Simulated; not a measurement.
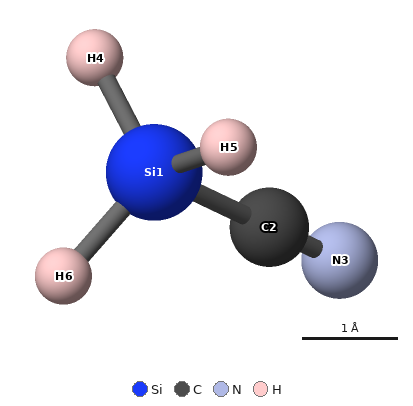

**Figure 1.** The structure as given in the input (ball-and-stick view, seen at a tilt; atoms are numbered from 1 in the order of the input).

**Single-point calculation, with input and output: CH₃NSi**

The run: single-point calculation of CH₃NSi. Method and program: revPBE/def2-SVP, RKS.

**The input**
```yaml
crystal:
  periodic: [false, false, false]
  atoms:
    - {symbol: Si, position_ang: [-0.005910, 0.005310, -0.607820]}
    - {symbol: C, position_ang: [0.007280, -0.009780, 1.257730]}
    - {symbol: "N", position_ang: [0.023780, -0.021100, 2.402800]}
    - {symbol: H, position_ang: [1.395010, 0.016460, -1.024950]}
    - {symbol: H, position_ang: [-0.715770, 1.218710, -1.003950]}
    - {symbol: H, position_ang: [-0.704390, -1.209600, -1.023800]}
basis:
  gaussian:
    orbitals: def2-SVP
    ghost_atoms: [{symbol: Si, position_ang: [0.868150, -5.112950, 2.213440]}, {symbol: C, position_ang: [0.777260, -3.578710, 3.271040]}, {symbol: N, position_ang: [0.714580, -2.634240, 3.915740]}, {symbol: H, position_ang: [-0.402230, -5.187720, 1.494250]}, {symbol: H, position_ang: [1.056940, -6.233750, 3.130670]}, {symbol: H, position_ang: [2.008600, -4.927900, 1.317860]}]
hamiltonian: {xc: {name: revPBE}}
```

Run on 1 thread of Intel Xeon @ 2.50GHz (Skylake/Cascade Lake), 189 GiB of memory available, shared host.

Command:
```bash
dft run input.yaml --threads 1 --pin off --max-ram 2610MiB --events-out events.jsonl --progress --plain --runs-dir runs
```

**The program's output**
```
Functional definition: revPBE
  name "revPBE"
  parameter kappa = 1.245
  parameter beta = 0.06672455060314922
  exchange = pbe_x(kappa = kappa, mu = beta*pi^2/3)
  correlation = pbe_c(beta = beta)
1175 factors; their error is unknown
mean field evaluation 1: about -10442.1293 eV, gradient 3.9e1 eV
mean field evaluation 2: about -10428.6109 eV, gradient 8.1e1 eV
mean field evaluation 4: about -10445.9285 eV, gradient 4.1e0 eV
mean field evaluation 8: about -10445.9811 eV, gradient 4.1e-2 eV
mean field -10445.93307891 eV, -383.8809601423 hartree, gradient 8.1e-5 eV, S^2 0.000000; 0 other end points of the search recorded, 0 dependent functions left out
reference -10445.93312163 eV, -383.8809617121 hartree; 15, 15 occupied and 107, 107 virtual orbitals, 1175 factors
Total energy: -10445.93312163 eV, -383.8809617121 hartree
```

**Results in brief**

```json
{"quantity": "outcome", "value": "converged"}
{"quantity": "total energy", "value": "−383.880962 hartree"}
{"quantity": "basis functions", "value": "122"}
{"quantity": "SCF solution under orbital rotations", "value": "stable"}
{"quantity": "wall time", "value": "8.7 s (CPU time 4.8 s; the host was busy)"}
{"quantity": "peak memory", "value": "0.14 GiB"}
```
